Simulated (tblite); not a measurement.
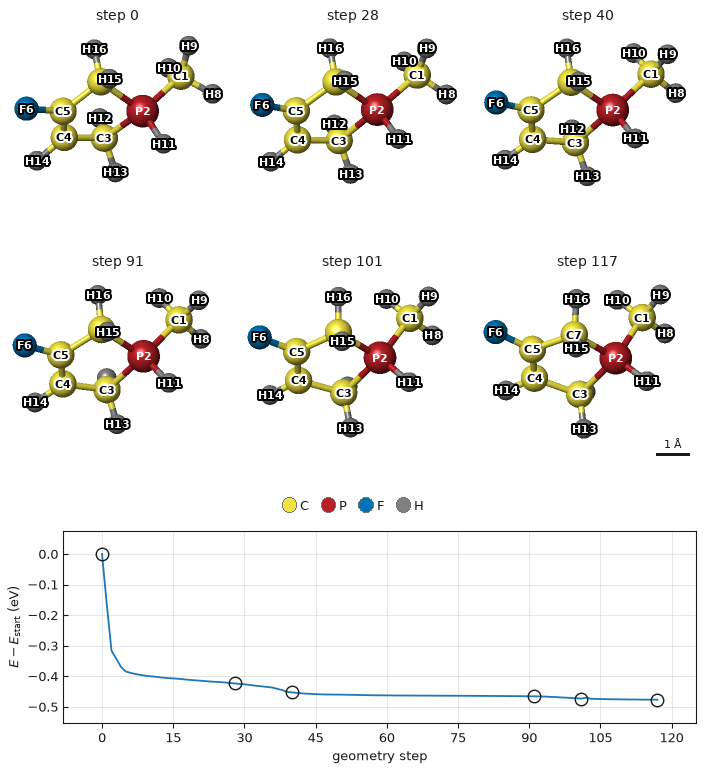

Frames of a relaxation of C5H9FP (charge +1), marked on the history of the run. The picture is a ball-and-stick view, seen from a free direction.

Computed with GFN2-xTB geometry optimisation, gas phase (tblite 0.8.0). 

Question: What happens along the run?

Answer: The largest move after the best rigid fit is that of H12, 0.98 Å. By element the largest moves are H 0.98 Å, F 0.93 Å, C 0.42 Å, P 0.11 Å. Among the contacts that change: C5–F6 1.403 → 1.324 Å, C4–C5 1.272 → 1.324 Å, C4–H14 1.121 → 1.076 Å, P2–H11 1.417 → 1.378 Å. Bond angles that change, for instance: H12–C3–H13 112.3° → 107.7°, P2–C3–C4 99.1° → 102.9°, P2–C1–H9 113.8° → 110.0°. Groups turn about C1–P2 by about 35°. The energy falls by 0.476 eV in 117 geometry steps. The run took 0.65 s on 1 thread of Arm Neoverse V1, on a shared host. From step 0 to 28: H10 moves most (0.21 Å), energy −0.423 eV. From step 28 to 40: H10 moves most (0.38 Å), energy −0.029 eV. From step 40 to 91: H8 moves most (0.20 Å), energy −0.013 eV. From step 91 to 101: F and H atoms move most (0.33 Å), energy −0.007 eV. From step 101 to 117: F and H atoms move most (0.21 Å), energy −0.004 eV.
